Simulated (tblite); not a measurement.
# CuPH3F (SMILES [F][Cu]<-[PH3]) at GFN2-xTB

Aim: the electronic atomisation energy of CuPH3F at GFN2-xTB, from 5 runs. Input form: a Python script.

The calculation is run with tblite 0.8.0.

21 further runs of the same task are left out: 21 set aside as unsound or not needed.

## Step 1: Starting point

CuPH3F has 6 atoms, charge 0, and is taken as a singlet. SMILES: `[F][Cu]<-[PH3]`. Geometry: optimised at GFN2-xTB.

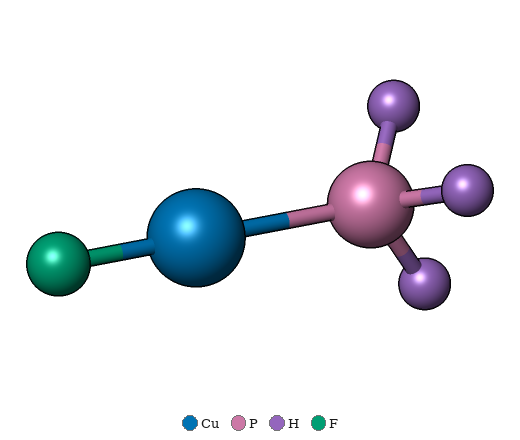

The structure, seen from a chosen angle (copper blue, phosphorus pink, hydrogen purple, fluorine teal).

## Step 2: Vibrational wavenumbers at GFN2-xTB

input.xyz reads:

```xyz
6
Cu(PH3)F
Cu     0.000263     0.007746    -1.520354
P     -0.000083    -0.003230     0.648215
H      0.765711    -0.904559     1.362454
H     -1.160620    -0.221127     1.365694
H      0.394525     1.105208     1.372484
F      0.000203     0.015962    -3.228493
```

calc.py reads:

```python
import json
import numpy as np
from tblite.interface import Calculator
from tblite.interface import symbols_to_numbers
from ase.data import atomic_masses

symbols = list(map(str, np.loadtxt("input.xyz", skiprows=2, usecols=0, dtype=str, ndmin=1)))
numbers = np.array(symbols_to_numbers(symbols))
positions = np.loadtxt("input.xyz", skiprows=2, usecols=(1, 2, 3), ndmin=2) / 0.5291772

calc = Calculator("GFN2-xTB", numbers, positions, charge=0, uhf=0)
calc.set("verbosity", 0)
calc.set("accuracy", 0.01)
res = calc.singlepoint()
h = 0.005  # bohr
n = positions.size
H, D = np.zeros((n, n)), np.zeros((n, 3))
for a in range(n):
    g, d = [], []
    for sign in (1, -1):
        x = positions.ravel().copy()
        x[a] += sign * h
        calc.update(x.reshape(-1, 3))
        y = calc.singlepoint()
        g.append(y.get('gradient').ravel())
        d.append(y.get('dipole'))
    H[a], D[a] = (g[0] - g[1]) / (2 * h), (d[0] - d[1]) / (2 * h)
mass = np.repeat(atomic_masses[numbers], 3)
H = (H + H.T) / 2 / np.sqrt(np.outer(mass, mass))
# project out translations and rotations
com = positions - atomic_masses[numbers] @ positions / atomic_masses[numbers].sum()
T = [np.tile(v, len(numbers)) for v in np.eye(3)] + [np.cross(com, v).ravel() for v in np.eye(3)]
U, sv, _ = np.linalg.svd((np.array(T) * np.sqrt(mass)).T)
Q = U[:, (sv > 1e-3 * sv.max()).sum():]
w, V = np.linalg.eigh(Q.T @ H @ Q)
freq = np.sign(w) * np.sqrt(np.abs(w)) * 5140.487
inten = (((Q @ V).T / np.sqrt(mass)) @ D) ** 2
inten = inten.sum(axis=1) * 974.88
print(f"E = {res.get('energy'):.8f} Eh, max gradient {np.abs(res.get('gradient')).max():.2e} Eh/bohr")
print("mode   frequency/cm^-1   IR/(km/mol)")
for i, (v, s) in enumerate(zip(freq, inten), 1):
    print(f"{i:4d} {v:14.2f} {s:14.3f}")
zpe = freq[freq > 0].sum() / 2 / 219474.63
print(f"imaginary modes: {(freq < -10).sum()}, zero-point energy {zpe:.6f} Eh = {zpe * 627.5095:.4f} kcal/mol")
out = {k: np.asarray(res.get(k)).tolist() for k in ("energy", "gradient", "charges", "dipole", "orbital-energies", "orbital-occupations")}
out.update(symbols=symbols, positions=(positions * 0.529177210903).tolist(), frequencies=freq.tolist(), intensities=inten.tolist(), zpe=zpe)
json.dump(out, open("results.json", "w"))
```

Run with:

```
python calc.py
```

Standard output:

```text
E = -12.71388757 Eh, max gradient 1.55e-05 Eh/bohr
mode   frequency/cm^-1   IR/(km/mol)
   1          91.60          5.573
   2          91.65          5.577
   3         279.07         30.316
   4         371.85          7.110
   5         372.05          7.101
   6         554.88        120.870
   7        1086.01         96.772
   8        1113.11          2.983
   9        1113.17          2.985
  10        2375.36         77.205
  11        2403.27         42.104
  12        2403.55         42.105
imaginary modes: 0, zero-point energy 0.027920 Eh = 17.5202 kcal/mol
```

Run time: 0.31 s. Hardware: 1 thread of Intel Xeon at 2.70GHz, shared host.

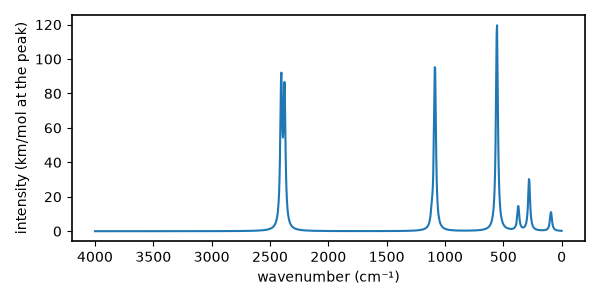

Harmonic infrared spectrum, unscaled, lines broadened by 10 cm⁻¹.

## Step 3: The Cu atom: a single-point energy at GFN2-xTB

script.py reads:

```python
# GFN2-xTB single point
import json
import numpy as np
from tblite.interface import Calculator

symbols = ["Cu"]
numbers = np.array([29])
positions = np.array([  # bohr
    [0.000000, 0.000000, 0.000000],
])

tb = Calculator("GFN2-xTB", numbers, positions, charge=0, uhf=1)
tb.set("accuracy", 0.1)
tb.add("spin-polarization", 1.0)
wfn = tb.singlepoint()

print(f"Total energy: {wfn.get('energy') * 627.5095:.8f} kcal/mol")
eps = np.atleast_2d(wfn.get("orbital-energies")) * 27.211386
occ = np.atleast_2d(wfn.get("orbital-occupations"))
filled = occ.sum(axis=0) if eps.shape[0] == 1 else occ[0]
homo = np.nonzero(filled > 0.5)[0].max()
print("  MO   occupation   energy/eV")
for i in range(max(0, homo - 4), min(eps.shape[1], homo + 5)):
    print(f"{i + 1:4d} {filled[i]:10.4f} {eps[0, i]:12.4f}")
mu = wfn.get("dipole") * 2.541746
print(f"dipole: {np.linalg.norm(mu):.4f} D, components " + " ".join(f"{c:.4f}" for c in mu))
q = wfn.get("charges")
print("Charges:", " ".join(f"{s}{i + 1}={c:+.4f}" for i, (s, c) in enumerate(zip(symbols, q))))
out = {k: np.asarray(wfn.get(k)).tolist() for k in ("energy", "gradient", "charges", "dipole", "orbital-energies", "orbital-occupations")}
out.update(symbols=symbols, positions=(positions * 0.529177210903).tolist())
json.dump(out, open("results.json", "w"))
```

Run the same way, it converges to -3.75633 Eh (log not shown).

## Step 4: The F atom: a single-point energy at GFN2-xTB

run.py reads:

```python
# GFN2-xTB single point
import json
import numpy as np
from tblite.interface import Calculator
from tblite.interface import symbols_to_numbers

geometry = """
F      0.000000     0.000000     0.000000
"""
lines = [l.split() for l in geometry.strip().splitlines()]
symbols = [l[0] for l in lines]
numbers = np.array(symbols_to_numbers(symbols))
positions = np.array([l[1:4] for l in lines], float) / 0.529177210903

calculator = Calculator("GFN2-xTB", numbers, positions, charge=0, uhf=1)
calculator.set("accuracy", 0.1)
calculator.add("spin-polarization", 1.0)
res = calculator.singlepoint()

print(f"E(total): {res.get('energy') * 27.211386:.8f} eV")
eps = np.atleast_2d(res.get("orbital-energies")) * 27.211386
occ = np.atleast_2d(res.get("orbital-occupations"))
filled = occ.sum(axis=0) if eps.shape[0] == 1 else occ[0]
homo = np.nonzero(filled > 0.5)[0].max()
print(f"HOMO {eps[0, homo]:.4f} eV")
if homo + 1 < eps.shape[1]:
    print(f"LUMO {eps[0, homo + 1]:.4f} eV, gap {eps[0, homo + 1] - eps[0, homo]:.4f} eV")
mu = res.get("dipole") * 2.541746
print(f"Dipole moment: {np.linalg.norm(mu):.4f} D, components " + " ".join(f"{c:.4f}" for c in mu))
q = res.get("charges")
print("Charges:", " ".join(f"{s}{i + 1}={c:+.4f}" for i, (s, c) in enumerate(zip(symbols, q))))
out = {k: np.asarray(res.get(k)).tolist() for k in ("energy", "gradient", "charges", "dipole", "orbital-energies", "orbital-occupations")}
out.update(symbols=symbols, positions=(positions * 0.529177210903).tolist())
json.dump(out, open("results.json", "w"))
```

Run with:

```
python run.py
```

Standard output:

```text
------------------------------------------------------------
  cycle        total energy    energy error   density error
------------------------------------------------------------
      1     -4.634302464231  -4.6343025E+00   2.1320072E-01
      2     -4.634302464231   0.0000000E+00   1.2792043E-01
      3     -4.634302464231   0.0000000E+00   7.6744583E-06
      4     -4.634302464231   0.0000000E+00   5.9648487E-15
------------------------------------------------------------

 total:                                   0.001 sec
E(total): -126.10579319 eV
HOMO -16.5609 eV
Dipole moment: 0.0000 D, components 0.0000 0.0000 0.0000
Charges: F1=+0.0000
```

It took 0.23 s on 1 thread of Intel Xeon at 2.70GHz, shared host.

## Step 5: The H atom: a single-point energy at GFN2-xTB

input.xyz reads:

```xyz
1
start geometry
H      0.000000     0.000000     0.000000
```

script.py reads:

```python
"""GFN2-xTB single point"""
import json
import numpy as np
from tblite.interface import Calculator
from tblite.interface import symbols_to_numbers

symbols = list(map(str, np.loadtxt("input.xyz", skiprows=2, usecols=0, dtype=str, ndmin=1)))
numbers = np.array(symbols_to_numbers(symbols))
positions = np.loadtxt("input.xyz", skiprows=2, usecols=(1, 2, 3), ndmin=2) / 0.5291772

calc = Calculator("GFN2-xTB", numbers, positions, charge=0, uhf=1)
calc.set("verbosity", 0)
calc.set("accuracy", 0.1)
calc.add("spin-polarization", 1.0)
wfn = calc.singlepoint()

print(f"Total energy: {wfn.get('energy') * 2625.4996:.8f} kJ/mol")
eps = np.atleast_2d(wfn.get("orbital-energies")) * 27.211386
occ = np.atleast_2d(wfn.get("orbital-occupations"))
filled = occ.sum(axis=0) if eps.shape[0] == 1 else occ[0]
homo = np.nonzero(filled > 0.5)[0].max()
print(f"HOMO {eps[0, homo]:.4f} eV")
if homo + 1 < eps.shape[1]:
    print(f"LUMO {eps[0, homo + 1]:.4f} eV, gap {eps[0, homo + 1] - eps[0, homo]:.4f} eV")
mu = wfn.get("dipole") * 2.541746
print(f"|mu|: {np.linalg.norm(mu):.4f} D, components " + " ".join(f"{c:.4f}" for c in mu))
q = wfn.get("charges")
print("Charges:", " ".join(f"{s}{i + 1}={c:+.4f}" for i, (s, c) in enumerate(zip(symbols, q))))
out = {k: np.asarray(wfn.get(k)).tolist() for k in ("energy", "gradient", "charges", "dipole", "orbital-energies", "orbital-occupations")}
out.update(symbols=symbols, positions=(positions * 0.529177210903).tolist())
json.dump(out, open("results.json", "w"))
```

Run the same way, it converges to -0.42930 Eh (log not shown).

## Step 6: The P atom: the energy at GFN2-xTB

run.py reads:

```python
import json
import numpy as np
from tblite.interface import Calculator

symbols = ["P"]
numbers = np.array([15])
positions = np.array([
    [0.000000, 0.000000, 0.000000],
]) / 0.5291772

xtb = Calculator("GFN2-xTB", numbers, positions, charge=0, uhf=3)
xtb.set("verbosity", 0)
xtb.set("accuracy", 0.1)
xtb.add("spin-polarization", 1.0)
sp = xtb.singlepoint()

print(f"Total energy: {sp.get('energy') * 2625.4996:.8f} kJ/mol")
eps = np.atleast_2d(sp.get("orbital-energies")) * 27.211386
occ = np.atleast_2d(sp.get("orbital-occupations"))
filled = occ.sum(axis=0) if eps.shape[0] == 1 else occ[0]
homo = np.nonzero(filled > 0.5)[0].max()
print("  MO   occupation   energy/eV")
for i in range(max(0, homo - 4), min(eps.shape[1], homo + 5)):
    print(f"{i + 1:4d} {filled[i]:10.4f} {eps[0, i]:12.4f}")
mu = sp.get("dipole") * 2.541746
print(f"dipole: {np.linalg.norm(mu):.4f} D, components " + " ".join(f"{c:.4f}" for c in mu))
q = sp.get("charges")
print("Charges:", " ".join(f"{s}{i + 1}={c:+.4f}" for i, (s, c) in enumerate(zip(symbols, q))))
out = {k: np.asarray(sp.get(k)).tolist() for k in ("energy", "gradient", "charges", "dipole", "orbital-energies", "orbital-occupations")}
out.update(symbols=symbols, positions=(positions * 0.529177210903).tolist())
json.dump(out, open("results.json", "w"))
```

Run the same way, it converges to -2.44123 Eh (log not shown).

## Step 7: Results

At GFN2-xTB:

```
                                      quantity         value
                        molecule: total energy  -12.71389 Eh
                       molecule: dipole moment        7.14 D
                         molecule: HOMO energy      -9.52 eV
                         molecule: LUMO energy      -6.53 eV
                       molecule: HOMO–LUMO gap       2.98 eV
            molecule: largest force on an atom    0.001 eV/Å
          molecule: lowest harmonic wavenumber       92 cm⁻¹
         molecule: highest harmonic wavenumber     2404 cm⁻¹
                   molecule: zero-point energy   73.3 kJ/mol
                         Cu atom: total energy   -3.75633 Eh
                        Cu atom: dipole moment        0.00 D
Cu atom: HOMO energy (as the program lists it)      -7.38 eV
Cu atom: LUMO energy (as the program lists it)      -2.60 eV
             Cu atom: largest force on an atom    0.000 eV/Å
                          F atom: total energy   -4.63430 Eh
                         F atom: dipole moment        0.00 D
 F atom: HOMO energy (as the program lists it)     -16.56 eV
              F atom: largest force on an atom    0.000 eV/Å
                          H atom: total energy   -0.42930 Eh
                         H atom: dipole moment        0.00 D
 H atom: HOMO energy (as the program lists it)     -12.66 eV
              H atom: largest force on an atom    0.000 eV/Å
                          P atom: total energy   -2.44123 Eh
                         P atom: dipole moment        0.00 D
 P atom: HOMO energy (as the program lists it)     -10.98 eV
 P atom: LUMO energy (as the program lists it)      -1.11 eV
                 electronic atomisation energy     16.167 eV
```

In words: Taking the molecule apart into free atoms costs 16.17 eV (373 kcal/mol), before zero-point energy and without spin-orbit coupling. Tight-binding and semi-empirical models aren't fitted to free atoms, so this value can be far from the true one. All 12 modes (molecule) are real, so the shape is a minimum at this level. Mulliken charges (molecule) run from -0.46 on F6 to +0.21 on Cu1.
